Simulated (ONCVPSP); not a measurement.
## Pseudopotential generation, with input and output: Ba

System: barium (Ba, Z = 56), core [Kr] 4d10, reference valence 5s2 5p6 (an ion of charge +2), valence charge 10.
Method: ONCV potential, PBE, scalar-relativistic, made with ONCVPSP 4.0.1.

**The input**
```
# ATOM AND REFERENCE CONFIGURATION
# atsym  z   nc   nv     iexc    psfile
  Ba 56.00    9    2        4      upf
#
#   n    l    f
    1    0    2.00
    2    0    2.00
    2    1    6.00
    3    0    2.00
    3    1    6.00
    3    2   10.00
    4    0    2.00
    4    1    6.00
    4    2   10.00
    5    0    2.00
    5    1    6.00
#
# PSEUDOPOTENTIAL AND OPTIMIZATION
# lmax
    2
#
#   l,   rc,      ep,       ncon, nbas, qcut
    0    1.85    0.00    3    6    3.40
    1    2.80    0.00    4    8    3.90
    2    2.65    0.32    4    8    3.10
#
# LOCAL POTENTIAL
# lloc, lpopt,  rc(5),   dvloc0
    4    4    1.35    4.00
#
# VANDERBILT-KLEINMAN-BYLANDER PROJECTORs
# l, nproj, debl
    0    2    0.90
    1    2    1.20
    2    2    2.50
#
# MODEL CORE CHARGE
# icmod, fcfact, rcfact
    0    0.00    0.00
#
# LOG DERIVATIVE ANALYSIS
# epsh1, epsh2, depsh
   -3.00    5.00    0.02
#
# OUTPUT GRID
# rlmax, drl
    6.00    0.01
#
# TEST CONFIGURATIONS
# ncnf
    4
# nvcnf
#   n    l    f
    3
    5    0    2.00
    5    1    6.00
    6    0    2.00
#
    3
    5    0    2.00
    5    1    6.00
    6    0    1.00
#
    3
    5    0    2.00
    5    1    6.00
    6    0    1.50
#
    3
    5    0    2.00
    5    1    6.00
    6    1    1.00
#
```

Hardware: 1 CPU thread, shared host.

Run as:
```bash
oncvpsp.x < Ba.dat > Ba.out
```

**Output (extracts)**
```
ONCVPSP  (Optimized Norm-Conservinng Vanderbilt PSeudopotential)
scalar-relativistic version 4.0.1

#   n    l    f        energy (Ha)
    1    0    2.00    -1.3697544E+03
    2    0    2.00    -2.1689093E+02
    2    1    6.00    -1.9452952E+02
    3    0    2.00    -4.6146013E+01
    3    1    6.00    -3.8978188E+01
    3    2   10.00    -2.8571180E+01
    4    0    2.00    -9.4225409E+00
    4    1    6.00    -7.1106481E+00
    4    2   10.00    -3.7543009E+00
    5    0    2.00    -1.6898046E+00
    5    1    6.00    -1.1358191E+00

Reference configufation results
  iterations    21
  all-electron total energy (Ha)   -8.13500083D+03

Begin loop to  construct optimized pseudo wave functions
and semi-local pseudopoentials for all angular momenta

WARNING wellstate: negative energy specified for n= 6 l=  0
WARNING scattering state with energy  0.25000000
WARNING will be used for the first projector

   Wellstate for l =  0  n =  7
     eigenvalue =   0.2500
     asymptotic potential =   0.7500
     half-point radius =  5.2583

Calculating optimized projector #   1

 for l=   0

    Fraction of norm inside rc  0.693532
    Optimizing pswf for qcut=   3.41 a_B^-1,  ecut=   5.80 Ha
    Residual kinetic energy error=  1.30D-02 Ha

    Energy error per electron        Cutoff
         Ha          eV             Ha
         0.01000     0.27211        6.42
         0.00100     0.02721       25.44
         0.00010     0.00272       46.34
         0.00001     0.00027      101.87

Calculating optimized projector #   2

 for l=   0

    Fraction of norm inside rc  0.054762
    Optimizing pswf for qcut=   3.41 a_B^-1,  ecut=   5.80 Ha
    Residual kinetic energy error=  9.72D-03 Ha

    Energy error per electron        Cutoff
         Ha          eV             Ha
         0.01000     0.27211        5.69
         0.00100     0.02721       13.93
         0.00010     0.00272       28.73
         0.00001     0.00027       37.18

   Wellstate for l =  1  n =  7
     eigenvalue =   0.0642
     asymptotic potential =   0.5642
     half-point radius =  8.0338

Calculating optimized projector #   1

 for l=   1

    Fraction of norm inside rc  0.909182
    Optimizing pswf for qcut=   3.90 a_B^-1,  ecut=   7.59 Ha
    Residual kinetic energy error=  7.05D-06 Ha

    Energy error per electron        Cutoff
         Ha          eV             Ha
         0.01000     0.27211        3.34
         0.00100     0.02721        4.40
         0.00010     0.00272        5.22
         0.00001     0.00027        6.18

Calculating optimized projector #   2

 for l=   1

    Fraction of norm inside rc  0.085339
    Optimizing pswf for qcut=   3.90 a_B^-1,  ecut=   7.59 Ha
    Residual kinetic energy error=  4.46D-05 Ha

    Energy error per electron        Cutoff
         Ha          eV             Ha
         0.01000     0.27211        3.01
         0.00100     0.02721        4.06
         0.00010     0.00272        5.75
         0.00001     0.00027       19.18

WARNING wellstate: moderately localized bound state found for n= 5 l=  2
WARNING scattering state with energy  0.05000000
WARNING will be used for the first projector

   Wellstate for l =  2  n =  6
     eigenvalue =   0.0500
     asymptotic potential =   0.5500
     half-point radius =  5.5761

   Wellstate for l =  2  n =  8
     eigenvalue =   2.5500
     asymptotic potential =   3.0500
     half-point radius =  4.6218

Calculating optimized projector #   1

 for l=   2

    Fraction of norm inside rc  0.201872
    Optimizing pswf for qcut=   3.10 a_B^-1,  ecut=   4.82 Ha
    Residual kinetic energy error=  2.14D-03 Ha

    Energy error per electron        Cutoff
         Ha          eV             Ha
         0.01000     0.27211        3.78
         0.00100     0.02721        5.51
         0.00010     0.00272       16.99
         0.00001     0.00027       32.15

Calculating optimized projector #   2

 for l=   2

    Fraction of norm inside rc  0.144661
    Optimizing pswf for qcut=   3.10 a_B^-1,  ecut=   4.82 Ha
    Residual kinetic energy error=  1.27D-01 Ha

    Energy error per electron        Cutoff
         Ha          eV             Ha
         0.01000     0.27211        5.97
         0.00100     0.02721        7.76
         0.00010     0.00272       18.08
         0.00001     0.00027       30.95

Construct Vanderbilt / Kleinmman-Bylander projectors

B matrix Hermiticity error, ll=   0
   1   2   -1.5400E-04

  Orthonormal projector coefficients  6.6094E+00  2.2687E+00

B matrix Hermiticity error, ll=   1
   1   2   -6.3758E-05

  Orthonormal projector coefficients  2.8353E+00  5.6376E-01

B matrix Hermiticity error, ll=   2
   1   2   -8.9181E-05

  Orthonormal projector coefficients  3.0758E+00  8.1613E-01

Pseudoatom total energy  -25.137813

Diagnostic tests using Vanderbilt-Kleinman-Bylander pseudopotentials
  1 or more projectors used as specified by nproj input data

   l    rcore       rmatch      e in        delta e   norm test  slope test

   0   1.8571565   1.9135438  -1.6898046   0.0001051   1.0001003   1.0002487
   0   1.8571565   1.9135438   0.2500000  -0.0000421   1.0003700   1.0003700

   1   2.8061390   2.8913395  -1.1358191  -0.0000003   1.0000623   1.0000645
   1   2.8061390   2.8913395   0.0641809   0.0000061   1.0001165   1.0001165

   2   2.6590552   2.7397899   0.0500000   0.0000003   1.0000727   1.0000727
   2   2.6590552   2.7397899   2.5500000   0.0000390   1.0001578   1.0001578

 Testing for bound ghosts
   n   l    E NL Schr. Eq   E Basis Diag.   E Cutoff

   1   0       -1.689700       -1.689571     36.70

   2   1       -1.135819       -1.135810     38.63

   3   2       -0.474781       -0.474169     50.09

 Testing for highly-localized positive-energy ghosts
       l    <radius>/rc     E Basis Diag.   E Cutoff

       0        0.877225        4.254710     36.70  WARNING - GHOST(+)

Test configuration 0

   n   l     f        eae           eps        diff
   1   0  2.0000-1369.75439333
   2   0  2.0000 -216.89093282
   2   1  6.0000 -194.52951872
   3   0  2.0000  -46.14601288
   3   1  6.0000  -38.97818831
   3   2 10.0000  -28.57117975
   4   0  2.0000   -9.42254091
   4   1  6.0000   -7.11064805
   4   2 10.0000   -3.75430092
   5   0  2.0000   -1.68980461   -1.68969952    1.05D-04
   5   1  6.0000   -1.13581909   -1.13581935   -2.57D-07

    Total energies and differences
      AE_ref= -8.13500083D+03  AE_tst= -8.13500083D+03  dif=  0.00D+00
      PS_ref= -2.51378133D+01  PS_tst= -2.51378133D+01  dif=  3.20D-14
      PSP excitation error= -3.20D-14

Test configuration 1

   n   l     f        eae           eps        diff
   1   0  2.0000-1369.29264064
   2   0  2.0000 -216.42985192
   2   1  6.0000 -194.06843521
   3   0  2.0000  -45.68531165
   3   1  6.0000  -38.51749017
   3   2 10.0000  -28.11043303
   4   0  2.0000   -8.96320065
   4   1  6.0000   -6.65153335
   4   2 10.0000   -3.29572544
   5   0  2.0000   -1.23751751   -1.23748496    3.26D-05
   5   1  6.0000   -0.68855370   -0.68863167   -7.80D-05
   6   0  2.0000   -0.11870029   -0.11871729   -1.70D-05

    Total energies and differences
      AE_ref= -8.13500083D+03  AE_tst= -8.13556470D+03  dif= -5.64D-01
      PS_ref= -2.51378133D+01  PS_tst= -2.57017976D+01  dif= -5.64D-01
      PSP excitation error=  1.19D-04

Test configuration 2

   n   l     f        eae           eps        diff
   1   0  2.0000-1369.50398918
   2   0  2.0000 -216.64096746
   2   1  6.0000 -194.27955283
   3   0  2.0000  -45.89629567
   3   1  6.0000  -38.72847327
   3   2 10.0000  -28.32143240
   4   0  2.0000   -9.17372085
   4   1  6.0000   -6.86197691
   4   2 10.0000   -3.50598332
   5   0  2.0000   -1.44575548   -1.44572393    3.16D-05
   5   1  6.0000   -0.89524465   -0.89532550   -8.09D-05
   6   0  1.0000   -0.27872394   -0.27875841   -3.45D-05

    Total energies and differences
      AE_ref= -8.13500083D+03  AE_tst= -8.13536764D+03  dif= -3.67D-01
      PS_ref= -2.51378133D+01  PS_tst= -2.55046898D+01  dif= -3.67D-01
      PSP excitation error=  6.97D-05

Test configuration 3

   n   l     f        eae           eps        diff
   1   0  2.0000-1369.39297433
   2   0  2.0000 -216.53009471
   2   1  6.0000 -194.16867885
   3   0  2.0000  -45.78550340
   3   1  6.0000  -38.61768157
   3   2 10.0000  -28.21063070
   4   0  2.0000   -9.06321213
   4   1  6.0000   -6.75151500
   4   2 10.0000   -3.39563435
   5   0  2.0000   -1.33665232   -1.33662466    2.77D-05
   5   1  6.0000   -0.78710384   -0.78718820   -8.44D-05
   6   0  1.5000   -0.19627931   -0.19630657   -2.73D-05

    Total energies and differences
      AE_ref= -8.13500083D+03  AE_tst= -8.13548619D+03  dif= -4.85D-01
      PS_ref= -2.51378133D+01  PS_tst= -2.56232698D+01  dif= -4.85D-01
      PSP excitation error=  9.89D-05

Test configuration 4

   n   l     f        eae           eps        diff
   1   0  2.0000-1369.54508443
   2   0  2.0000 -216.68213460
   2   1  6.0000 -194.32066168
   3   0  2.0000  -45.93758975
   3   1  6.0000  -38.76975945
   3   2 10.0000  -28.36272669
   4   0  2.0000   -9.21485169
   4   1  6.0000   -6.90304863
   4   2 10.0000   -3.54692998
   5   0  2.0000   -1.48570310   -1.48550326    2.00D-04
   5   1  6.0000   -0.93368116   -0.93359037    9.08D-05
   6   1  1.0000   -0.20460229   -0.20460888   -6.59D-06

    Total energies and differences
      AE_ref= -8.13500083D+03  AE_tst= -8.13527211D+03  dif= -2.71D-01
      PS_ref= -2.51378133D+01  PS_tst= -2.54091496D+01  dif= -2.71D-01
      PSP excitation error=  5.53D-05
```

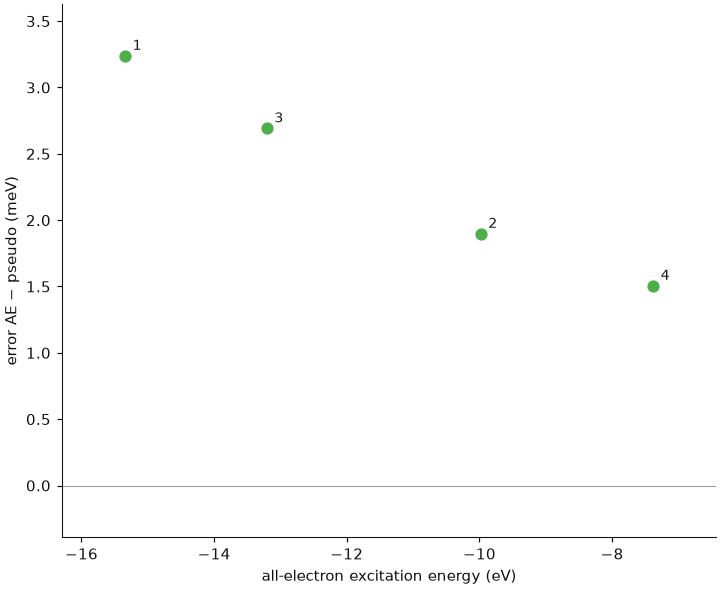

Errors, all-electron minus pseudo, of the energies of valence configurations relative to the unpolarised reference 5s2 5p6. Points: 1 = 5s2 5p6 6s2; 2 = 5s2 5p6 6s1; 3 = 5s2 5p6 6s1.5; 4 = 5s2 5p6 6p1.

- Worst configuration: 5s2 5p6 6s2 (neutral): the error is +3.2 meV on an all-electron energy of -15.34 eV relative to the reference, or 0.021 %.
- Configurations within 10 meV and within 50 meV: 4 and 4 of 4.

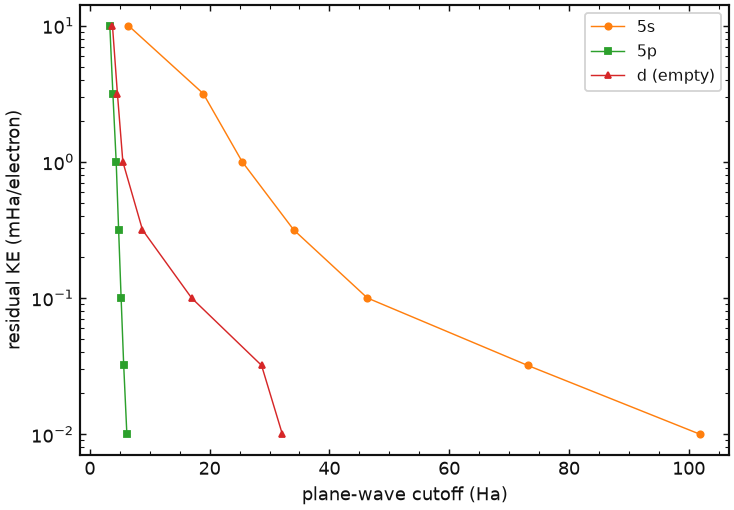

Residual kinetic energy of the pseudo-waves (the first of each channel, and further valence shells) beyond the plane-wave cutoff, as the generator prints it.

- Cutoffs for 1 mHa per electron: 5s: 25 Ha; d (empty): 5.5 Ha; 5p: 4.4 Ha.
- Cutoffs for the occupied states: 25 Ha for 1 mHa and 46 Ha for 0.1 mHa per electron. The first is set by 5s.
- Hardest wave at 1 mHa per electron: 5s, with rc = 1.85 bohr and qcut = 3.4 1/bohr. The optimisation minimises, but can't always remove, the kinetic energy above qcut²/2 = 5.8 Ha, and a larger rc would as a rule soften the wave at some cost in transferability.

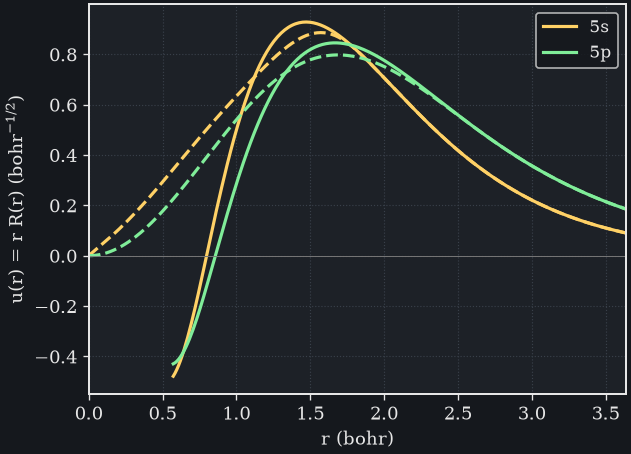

All-electron valence functions (solid) with their pseudo partners (dashed). The innermost oscillations of some all-electron curves aren't drawn. Reference configuration 5s2 5p6.

- Matching radii: 5s at 1.85 bohr; 5p at 2.80 bohr. The curves merge smoothly, so the plot gives these only roughly.
- Nodes of the pseudo-waves: 5s has no node; 5p has no node.

**Key numbers**

- outcome: generated
- cutoffs needed: 25 Ha and 46 Ha (the cutoffs at which the residual kinetic energy of the hardest occupied pseudo-wave falls to 1 and 0.1 mHa per electron)
- ghost test: no bound ghost flagged; GHOST(+) flagged for s at 115.8 eV
- largest excitation error: +3.2 meV (all-electron minus pseudo) for 5s2 5p6 6s2, out of 4 test configurations
- range over which the phases arctan(r R′/R) at the test radius agree within 0.05 rad (a looser test near the poles than one of phase shifts): s: up to about 2.4 Ha; p: up to about 2.7 Ha; d: over the whole range computed; f: not judged, local potential alone
- wall time: 5.7 s

**Remarks**

Warnings of the program, in the generation or the tests: wellstate: moderately localized bound state found for n= 5 l= 2; wellstate: negative energy specified for n= 6 l= 0.
